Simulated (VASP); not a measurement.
# Driving VASP from ASE on YTe, part 3 of 4

Do ASE scripts that read YTe from different structure formats give one answer, and do several routes find one equilibrium volume? All runs use LDA. Left out of this account: 1 further run (self-consistent run: a reference on another mesh). The start is a cell from a database of measured crystal structures.

VASP 6.6.1; LDA; plane waves and PAW (Y_sv, Te).

So far. Step 2 (A single point (LDA, through ASE)): The pressure is -2.75 GPa and the largest force 0.000 eV/Å, so the cell is not at a minimum at these settings. Step 3 (Self-consistent run (LDA, through ASE)): The energy lies -10.42 meV an atom from the first script, since this cell and mesh sample the zone at other points.

## 4. Full relaxation (LDA, through ASE)

System of this step: YTe. The structure is cubic, space group Fm-3m (No. 225). Conventional cell: a = 6.114 Å, b = 6.114 Å, c = 6.114 Å, α = 90.00°, β = 90.00°, γ = 90.00°. Nearest to Y lie 6 Te at 3.06 Å. Nearest to Te lie 6 Y at 3.06 Å. Farther neighbours and most contacts between anions are not listed.

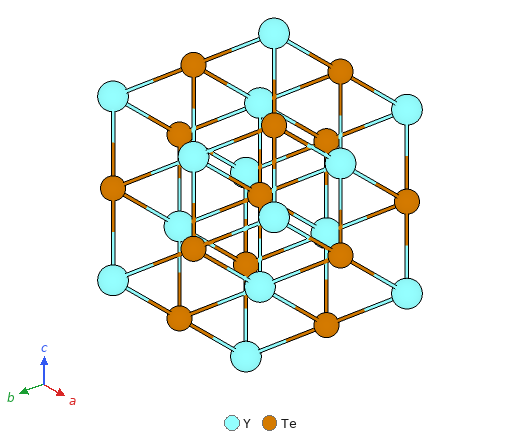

The cell of this step (yttrium teal, tellurium orange). Some periodic images of atoms are drawn too.

Properties are meant for the cell that this level of theory prefers, so cell and atoms are relaxed first (ISIF = 3) until forces and stress are small; EDIFFG sets the threshold.

Input file run.py:

```python
import numpy as np
from ase.calculators.vasp import Vasp
from ase import Atoms

atoms = Atoms(['Y', 'Te'],
              cell=[[0.0, 3.057, 3.057], [3.057, 0.0, 3.057], [3.057, 3.057, 0.0]],
              scaled_positions=[[0.0, 0.0, 0.0], [0.5, 0.5, 0.5]],
              pbc=True)

calc = Vasp(
    xc='lda',
    pp='LDA',
    prec='Accurate',
    encut=400,
    ediff=1e-06,
    nelm=100,
    ismear=-1,
    sigma=0.05,
    lreal=False,
    algo='Normal',
    nbands=14,
    lasph=True,
    lorbit=11,
    lwave=False,
    lcharg=False,
    kpar=2,
    ibrion=2,
    nsw=60,
    isif=3,
    ediffg=-0.01,
    pp_version='64',
    setups={'Y': '_sv', 'Te': ''},
    kpts=(11, 11, 11),
    gamma=True,
    txt='vasp.out',
)
atoms.calc = calc

print("energy (eV):", round(atoms.get_potential_energy(), 6))
print("Fermi level (eV):", round(calc.get_fermi_level(), 4))
print("forces (eV/A):")
print(np.round(atoms.get_forces(), 4))
print("stress (GPa, Voigt, tension positive):", np.round(atoms.get_stress() * 160.21766, 3))
print("cell (A, degrees):", np.round(atoms.cell.cellpar(), 4))
print("volume (A^3):", round(atoms.get_volume(), 4))
print("positions:")
print(np.round(atoms.get_scaled_positions(), 5))
```

Potentials, in the order of the species: Y_sv and Te (LDA family, release 64).

On the command line:

```sh
$ export ASE_VASP_COMMAND="mpirun -np 2 vasp_std"
$ python run.py
```

Output:

```text
energy (eV): -13.583593
Fermi level (eV): 7.1108
forces (eV/A):
[[-0.  0. -0.]
 [ 0. -0.  0.]]
stress (GPa, Voigt, tension positive): [ 0.015  0.015  0.015 -0.     0.    -0.   ]
cell (A, degrees): [ 4.2651  4.2651  4.2651 60.     60.     60.    ]
volume (A^3): 54.8624
positions:
[[0.  0.  0. ]
 [0.5 0.5 0.5]]
```

Elapsed: 43 s, on 2 MPI ranks of AMD EPYC 7R43, shared host; peak memory 0.28 GiB; 66 s of CPU time.

ASE turned this into the INCAR:

```
ENCUT = 400.000000
SIGMA = 0.050000
EDIFF = 1.00e-06
EDIFFG = -1.00e-02
ALGO = Normal
PREC = Accurate
IBRION = 2
ISIF = 3
ISMEAR = -1
KPAR = 2
LORBIT = 11
NBANDS = 14
NELM = 100
NSW = 60
LASPH = .TRUE.
LCHARG = .FALSE.
LWAVE = .FALSE.
LREAL = .FALSE.
```

ASE turned this into the KPOINTS:

```
KPOINTS created by Atomic Simulation Environment
0
Gamma
11 11 11
0 0 0
```

VASP's own log, vasp.out:

```text
[... set-up lines as in an earlier step ...]
 entering main loop
       N       E                     dE             d eps       ncg     rms          rms(c)
[... 12 cycles as in an earlier step ...]
   1 F= -.13568296E+02 E0= -.13563049E+02  d E =-.135683E+02
 curvature:   0.00 expect dE= 0.000E+00 dE for cont linesearch  0.000E+00
 trial: gam= 0.00000 g(F)=  0.462E-61 g(S)=  0.694E-01 ort = 0.000E+00 (trialstep = 0.100E+01)
 search vector abs. value=  0.694E-01
 bond charge predicted
       N       E                     dE             d eps       ncg     rms          rms(c)
DAV:   1    -0.140463465719E+02   -0.47805E+00   -0.92602E+00  2104   0.210E+01    0.557E+00
DAV:   2    -0.136729695250E+02    0.37338E+00   -0.86762E-01  1820   0.721E+00    0.282E+00
DAV:   3    -0.135599492540E+02    0.11302E+00   -0.51860E-01  2574   0.408E+00    0.233E+00
DAV:   4    -0.135716190949E+02   -0.11670E-01   -0.20752E-02  1934   0.110E+00    0.811E-01
DAV:   5    -0.135751221839E+02   -0.35031E-02   -0.19783E-02  2460   0.548E-01    0.209E-01
DAV:   6    -0.135760602989E+02   -0.93811E-03   -0.11665E-03  2608   0.202E-01    0.927E-02
DAV:   7    -0.135761741451E+02   -0.11385E-03   -0.19641E-04  2164   0.747E-02    0.406E-02
DAV:   8    -0.135761807044E+02   -0.65593E-05   -0.37476E-05  1714   0.517E-02    0.987E-03
DAV:   9    -0.135761804788E+02    0.22555E-06   -0.24274E-06  1634   0.132E-02
   2 F= -.13576180E+02 E0= -.13571463E+02  d E =-.788472E-02
 trial-energy change:   -0.007885  1 .order   -0.005939   -0.069399    0.057522
 step:   0.5693(harm=  0.5468)  dis= 0.00000  next Energy=   -13.588411 (dE=-0.201E-01)
 bond charge predicted
       N       E                     dE             d eps       ncg     rms          rms(c)
DAV:   1    -0.136736571528E+02   -0.97476E-01   -0.16554E+00  2226   0.898E+00    0.224E+00
DAV:   2    -0.136074089124E+02    0.66248E-01   -0.18503E-01  2058   0.313E+00    0.131E+00
DAV:   3    -0.135850356108E+02    0.22373E-01   -0.95255E-02  2622   0.177E+00    0.105E+00
DAV:   4    -0.135878484598E+02   -0.28128E-02   -0.47420E-03  1814   0.547E-01    0.379E-01
DAV:   5    -0.135883887146E+02   -0.54025E-03   -0.55433E-03  2474   0.320E-01    0.882E-02
DAV:   6    -0.135884940563E+02   -0.10534E-03   -0.17007E-04  1796   0.861E-02    0.476E-02
DAV:   7    -0.135885256678E+02   -0.31611E-04   -0.40488E-05  2548   0.321E-02    0.242E-02
DAV:   8    -0.135885284171E+02   -0.27494E-05   -0.79354E-06  1778   0.239E-02    0.774E-03
DAV:   9    -0.135885283614E+02    0.55722E-07   -0.24632E-07   934   0.406E-03
   3 F= -.13588528E+02 E0= -.13583593E+02  d E =-.202326E-01
 curvature:  -0.27 expect dE=-0.498E-06 dE for cont linesearch -0.498E-06
 trial: gam=-0.00510 g(F)=  0.508E-61 g(S)=  0.183E-05 ort = 0.356E-03 (trialstep = 0.914E+00)
 search vector abs. value=  0.148E-09
 reached required accuracy - stopping structural energy minimisation
```

From OUTCAR (step 4):

```text
The static configuration has the point symmetry O_h .

 Found     56 irreducible k-points:

   NELECT =      17.0000    total number of electrons

 E-fermi :   7.1108

 k-point     1 :       0.0000    0.0000    0.0000
  band No.  band energies     occupation
    ...
      7       4.9946      2.00000
      8       4.9946      2.00000
      9       6.8203      1.99402
     10       6.8203      1.99402
     11       6.8203      1.99402
     12       7.4705      0.00150
     13       7.4705      0.00150
     14       8.8079      0.00000

 k-point     2 :       0.0909    0.0000    0.0000
  band No.  band energies     occupation
    ...
      7       4.6594      2.00000
      8       4.6594      2.00000
      9       6.9682      1.89088
     10       6.9682      1.89088
     11       7.0019      1.79657
     12       7.9090      0.00000
     13       7.9090      0.00000
     14       9.3398      0.00000

  Total       -0.0050239     -0.0050239     -0.0050239     -0.0000000      0.0000000     -0.0000000
  in kB       -0.1467160     -0.1467160     -0.1467160     -0.0000000      0.0000000     -0.0000000
  external PRESSURE =      -0.1467160 kB  Pullay stress =       0.0000000 kB

  energy-cutoff  :      400.00
  volume of cell :       54.86
      direct lattice vectors                 reciprocal lattice vectors
    -0.000000000  3.015885998  3.015885998    -0.165788760  0.165788760  0.165788760
     3.015885998  0.000000000  3.015885998     0.165788760 -0.165788760  0.165788760
     3.015885998  3.015885998  0.000000000     0.165788760  0.165788760 -0.165788760

 POSITION                                       TOTAL-FORCE (eV/Angst)
 -----------------------------------------------------------------------------------
      0.00000      0.00000      0.00000        -0.000000      0.000000     -0.000000
      3.01589      3.01589      3.01589         0.000000     -0.000000      0.000000
 -----------------------------------------------------------------------------------
    total drift:                                0.000000      0.000000      0.000000

  FREE ENERGIE OF THE ION-ELECTRON SYSTEM (eV)
  ---------------------------------------------------
  free  energy   TOTEN  =       -13.5885283614 eV

  energy  without entropy=      -13.5786574221  energy(sigma->0) =      -13.58359289

 reached required accuracy - stopping structural energy minimisation

 total charge
# of ion       s       p       d       f       tot
--------------------------------------------------
    1        2.158   6.288   1.120   0.040   9.606
    2        1.340   2.171   0.051   0.000   3.562
--------------------------------------------------
tot          3.497   8.459   1.171   0.040  13.168

[... 7 parts as in an earlier step ...]

[... 5 further parts left out ...]
```

CONTCAR:

```
Y  Te
   1.00000000000000
    -0.0000000000000000    3.0158859980375206    3.0158859980375206
     3.0158859980375206    0.0000000000000000    3.0158859980375206
     3.0158859980375206    3.0158859980375206    0.0000000000000000
  Y               Te
     1     1
Direct
     0.0000000000000000    0.0000000000000000    0.0000000000000000
     0.5000000000000000    0.5000000000000000    0.5000000000000000
```

The run keeps the 48 symmetry operations of its start, so it cannot find a distortion of lower symmetry.

The steps of the relaxation:

```
step  energy less that of the first step (eV)  largest force (eV/Å)  pressure (GPa)  volume (Å³)
   1                                   0.0000                0.0000           -2.75        57.14
   2                                  -0.0079                0.0000            2.45        53.18
   3                                  -0.0202                0.0000           -0.01        54.86
```

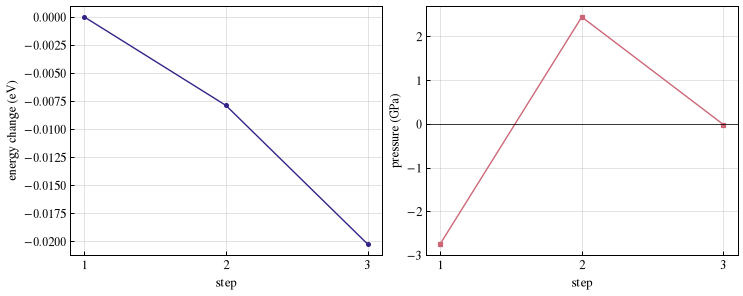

Energy and pressure along the relaxation.

```
conventional cell, symmetrised  before  after  change
                         a (Å)   6.114  6.032  -1.3 %
                         b (Å)   6.114  6.032  -1.3 %
                         c (Å)   6.114  6.032  -1.3 %
              volume (Å³/atom)   28.57  27.43  -4.0 %
```

Final coordinates:

```xyz
2
Lattice="0.0000 3.0159 3.0159 3.0159 0.0000 3.0159 3.0159 3.0159 0.0000" Properties=species:S:1:pos:R:3 pbc="T T T"
Y     0.0000    0.0000    0.0000
Te    3.0159    3.0159    3.0159
```

This step gave:

```yaml
electrons: 17
bands: 14
irreducible_k_points: 56
free_energy_toten: -13.59 eV
energy_at_zero_smearing: -13.58 eV
fermi_energy: 7.111 eV
pressure: -0.01467 GPa
scf_cycles_over_all_ionic_steps: 30
```

It ends with forces that vanish by symmetry and a pressure of -0.01 GPa.

## 5. Energy against volume, from ASE (LDA)

An ASE loop scales the volume and fits the energies, which gives the bulk modulus from energies alone.

Input file run.py:

```python
import numpy as np
from ase.calculators.vasp import Vasp
from ase.io import read
from ase.eos import EquationOfState
from ase.units import GPa

atoms = read('YTe.cif')

calc = Vasp(
    xc='lda',
    pp='LDA',
    prec='Accurate',
    encut=400,
    ediff=1e-06,
    nelm=100,
    ismear=-1,
    sigma=0.05,
    lreal=False,
    algo='Normal',
    nbands=14,
    lasph=True,
    lorbit=11,
    lwave=False,
    lcharg=False,
    kpar=2,
    isif=2,
    pp_version='64',
    setups={'Y': '_sv', 'Te': ''},
    kpts=(11, 11, 11),
    gamma=True,
    txt='vasp.out',
)
atoms.calc = calc

cell, volumes, energies = atoms.get_cell(), [], []
for x in [0.94, 0.96, 0.98, 1.0, 1.02, 1.04, 1.06]:
    atoms.set_cell(cell * x ** (1 / 3), scale_atoms=True)
    volumes.append(atoms.get_volume())
    energies.append(atoms.get_potential_energy())
    print(f"{x:.2f}  V = {volumes[-1]:.4f} A^3  E = {energies[-1]:.6f} eV")
v0, e0, b0 = EquationOfState(volumes, energies, eos="birchmurnaghan").fit()
print(f"V0 = {v0:.4f} A^3  E0 = {e0:.6f} eV  B0 = {b0 / GPa:.2f} GPa")
```

Input file YTe.cif:

```cif
data_YTe
_cell_length_a 4.32325086
_cell_length_b 4.32325086
_cell_length_c 4.32325086
_cell_angle_alpha 60.00000000
_cell_angle_beta 60.00000000
_cell_angle_gamma 60.00000000
_space_group_name_H-M_alt 'P1'
_space_group_name_Hall 'P 1'
_space_group_IT_number 1
loop_
_space_group_symop_operation_xyz
'x,y,z'
loop_
_atom_site_label
_atom_site_type_symbol
_atom_site_symmetry_multiplicity
_atom_site_Wyckoff_symbol
_atom_site_fract_x
_atom_site_fract_y
_atom_site_fract_z
_atom_site_occupancy
Y1 Y 1 a 0.0000000000 0.0000000000 0.0000000000 1
Te1 Te 1 a 0.5000000000 0.5000000000 0.5000000000 1
```

Output:

```text
0.94  V = 53.7086 A^3  E = -13.577380 eV
0.96  V = 54.8514 A^3  E = -13.583158 eV
0.98  V = 55.9941 A^3  E = -13.577987 eV
1.00  V = 57.1369 A^3  E = -13.563049 eV
1.02  V = 58.2796 A^3  E = -13.539358 eV
1.04  V = 59.4223 A^3  E = -13.507855 eV
1.06  V = 60.5651 A^3  E = -13.469362 eV
V0 = 54.8618 A^3  E0 = -13.583156 eV  B0 = 73.49 GPa
```

The job ended after 1.9 min (2 MPI ranks; peak memory 0.29 GiB).

The INCAR that ASE wrote:

```
ENCUT = 400.000000
SIGMA = 0.050000
EDIFF = 1.00e-06
ALGO = Normal
PREC = Accurate
ISIF = 2
ISMEAR = -1
KPAR = 2
LORBIT = 11
NBANDS = 14
NELM = 100
LASPH = .TRUE.
LCHARG = .FALSE.
LWAVE = .FALSE.
LREAL = .FALSE.
```

The KPOINTS that ASE wrote:

```
KPOINTS created by Atomic Simulation Environment
0
Gamma
11 11 11
0 0 0
```

vasp.out (the last of its runs):

```text
[banner, memory and clock lines left out]
running    2 mpi-ranks, on    1 nodes
 distrk:  each k-point on    1 cores,    2 groups
 distr:  one band on    1 cores,    1 groups

 POSCAR found type information on POSCAR Y Te
 POSCAR found :  2 types and       2 ions
 LDA part: xc-table for (Slater(with rela. corr.)+CA(PZ))
 , standard interpolation
 POSCAR, INCAR and KPOINTS ok, starting setup
 FFT: planning ... GRIDC
 FFT: planning ... GRID_SOFT
 FFT: planning ... GRID
 WAVECAR not read
 WARNING: random wavefunctions but no delay for mixing, default for NELMDL
 entering main loop
       N       E                     dE             d eps       ncg     rms          rms(c)
DAV:   1     0.478683021519E+02    0.47868E+02   -0.65886E+03  1568   0.864E+02
DAV:   2    -0.110913709520E+02   -0.58960E+02   -0.56638E+02  2020   0.181E+02
DAV:   3    -0.139402924056E+02   -0.28489E+01   -0.28032E+01  2170   0.322E+01
DAV:   4    -0.140490588767E+02   -0.10877E+00   -0.10872E+00  2020   0.633E+00
DAV:   5    -0.140507265843E+02   -0.16677E-02   -0.16676E-02  2178   0.734E-01    0.202E+01
DAV:   6    -0.135499866790E+02    0.50074E+00   -0.87278E-01  1858   0.498E+00    0.148E+01
DAV:   7    -0.134910417275E+02    0.58945E-01   -0.54057E-01  2196   0.396E+00    0.351E+00
DAV:   8    -0.134759855832E+02    0.15056E-01   -0.13166E-01  1754   0.213E+00    0.291E-01
DAV:   9    -0.134750622271E+02    0.92336E-03   -0.79191E-03  1754   0.577E-01    0.148E-01
DAV:  10    -0.134751011340E+02   -0.38907E-04   -0.35222E-04  2110   0.141E-01    0.157E-01
DAV:  11    -0.134750945024E+02    0.66315E-05   -0.99687E-05  2038   0.759E-02    0.690E-02
DAV:  12    -0.134750941586E+02    0.34387E-06   -0.92167E-06  1694   0.280E-02
   1 F= -.13475094E+02 E0= -.13469362E+02  d E =-.114646E-01
```

Parts of OUTCAR (step 5):

```text
   ENCUT  =  400.0 eV  29.40 Ry    5.42 a.u.   7.19  7.19  7.19*2*pi/ulx,y,z

   NELECT =      17.0000    total number of electrons

 E-fermi :   6.2779

 k-point     1 :       0.0000    0.0000    0.0000
  band No.  band energies     occupation
    ...
      7       4.0434      2.00000
      8       4.0434      2.00000
      9       6.0484      1.97991
     10       6.0484      1.97991
     11       6.0484      1.97991
     12       6.5793      0.00482
     13       6.5793      0.00482
     14       7.2343      0.00000

  Total       -2.2152092     -2.2152092     -2.2152092     -0.0000000     -0.0000000     -0.0000000
  in kB      -58.6007458    -58.6007458    -58.6007458     -0.0000000     -0.0000000     -0.0000000
  external PRESSURE =     -58.6007458 kB  Pullay stress =       0.0000000 kB

 POSITION                                       TOTAL-FORCE (eV/Angst)
 -----------------------------------------------------------------------------------
      0.00000      0.00000      0.00000         0.000000      0.000000      0.000000
      4.40804      2.54498      1.79958        -0.000000     -0.000000      0.000000
 -----------------------------------------------------------------------------------
    total drift:                                0.000000     -0.000000     -0.000000

  FREE ENERGIE OF THE ION-ELECTRON SYSTEM (eV)
  ---------------------------------------------------
  free  energy   TOTEN  =       -13.4750941586 eV

  energy  without entropy=      -13.4636296047  energy(sigma->0) =      -13.46936188

[... 2 parts as in an earlier step ...]

[... 14 further parts left out ...]
```

This step gave:

```yaml
bulk_modulus: 73.49 GPa
equilibrium_volume_of_the_fit: 27.43 Å³/atom
```

The fitted volume lies -0.00 % from the relaxed one.

(Continued in part 4 of 4.)

[Lines on the potential files, build, host, timing and source positions are cut from VASP's logs without a mark.]

[Logs are printed without paths, hosts, clocks, repeated set-up lines and the standing remarks that a program may print on its own settings, such as how far it seeks lower states.]

[Hosts, paths, dates, database ids (printed as entryN), source tags and the programs' standing remarks are cut or masked in the printed files.]

[A measured line is paired with the nearest computed mode of its activity, which favours agreement.]

[In band tables of VASP the shares of atoms and orbitals are scaled to a sum of 1 inside the atoms' spheres.]
